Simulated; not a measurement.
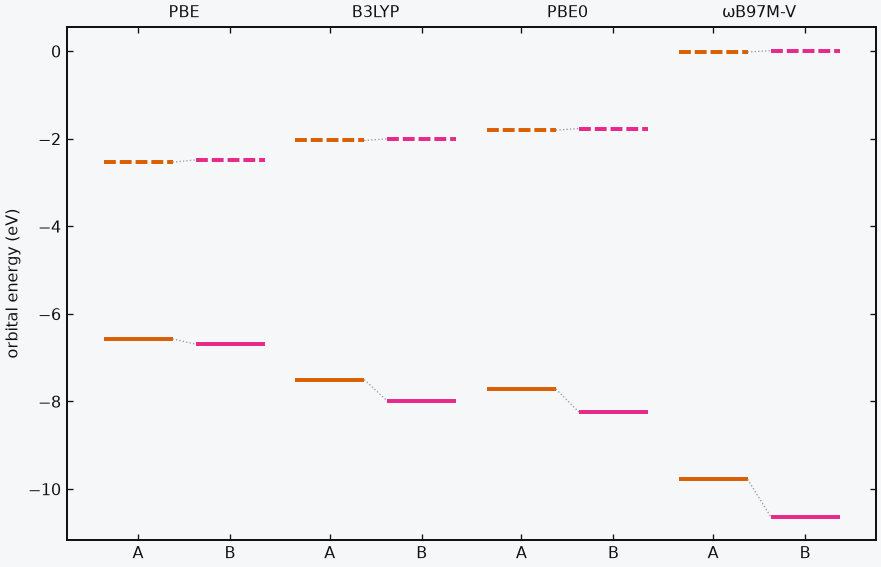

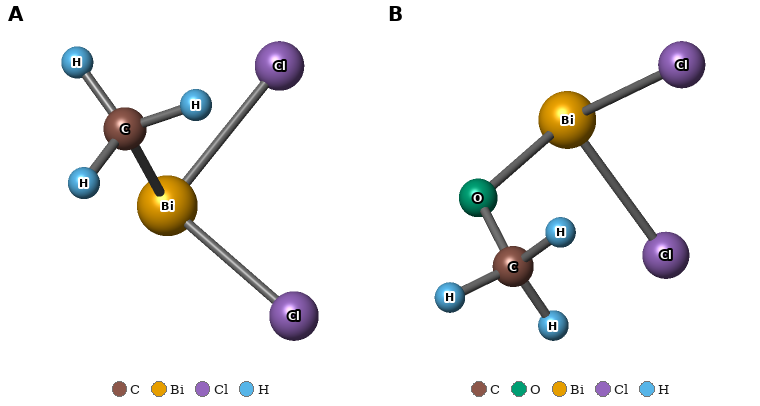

One change: A, CH₃BiCl₂ (SMILES [CH3][Bi]([Cl])[Cl]), becomes B, CH₃BiCl₂O (SMILES C[O][Bi]([Cl])[Cl]). CH₃ on Bi is replaced by CH₃O (bound through O). HOMO (solid) and LUMO (dashed) computed in def2-TZVPP at PBE0-D4/def2-TZVP geometries, both minima by their frequencies, gas phase. Empty levels above zero depend strongly on the basis.

**What does the change do to HOMO and LUMO?**

PBE: the HOMO falls by 0.12 eV, the LUMO rises by 0.05 eV, and the separation goes from 4.04 to 4.21 eV. B3LYP: the HOMO falls by 0.49 eV, the LUMO rises by 0.04 eV, and the separation goes from 5.46 to 5.99 eV. PBE0: the HOMO falls by 0.53 eV, the LUMO rises by 0.03 eV, and the separation goes from 5.91 to 6.47 eV. ωB97M-V: the HOMO falls by 0.85 eV, the LUMO rises by 0.03 eV, and the separation goes from 9.76 to 10.64 eV.

**Do the functionals agree on the effect?**

They agree on the direction for both levels; the HOMO shift lies between −0.85 and −0.12 eV and the LUMO shift between 0.03 and 0.05 eV, while the separations themselves differ by up to 6.4 eV between functionals.

Caveats: core potentials past krypton; spin-orbit coupling is left out, and with Bi it can shift these values; one conformer of each flexible molecule.
